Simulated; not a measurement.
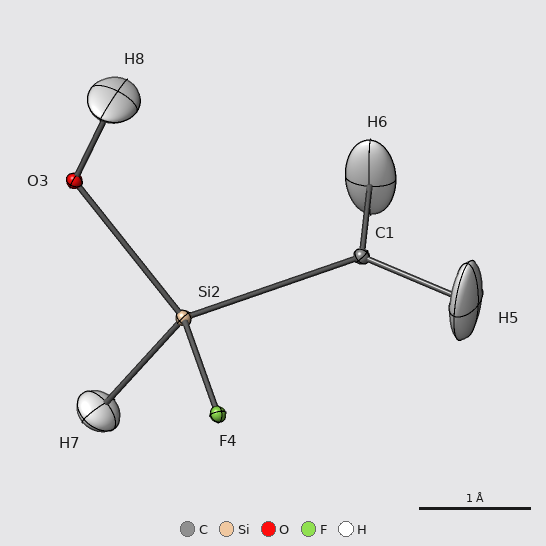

Displacement ellipsoids at the 50 % level, from the internal vibrations of the free molecule (harmonic, no overall translation or rotation; no half-axis is drawn under 0.075 Å). The species is neutral and a spin doublet. Vibrations computed with UKS PBE0-D4/def2-TZVP. Temperature: 0 K (zero-point motion alone).

List U_eq and the three principal root-mean-square amplitudes for each kind of atom.

```tsv
atom	U_eq (Å²)	rms amplitudes (Å)
C1	0.0015	0.029, 0.043, 0.045
Si2	0.00068	0.024, 0.025, 0.029
O3	0.0012	0.022, 0.037, 0.042
F4	0.0010	0.021, 0.035, 0.038
H5	0.0396	0.080, 0.152, 0.299
H6	0.0370	0.081, 0.148, 0.287
H7	0.0161	0.089, 0.139, 0.144
H8	0.0294	0.067, 0.151, 0.247
```

Time and hardware: a run of the PBE0-D4/def2-TZVP vibrational analysis behind this (8 atoms in its input) took 34 s on 4 threads of Intel Xeon Platinum 8581C. The host was shared with other jobs. The program was a development build.
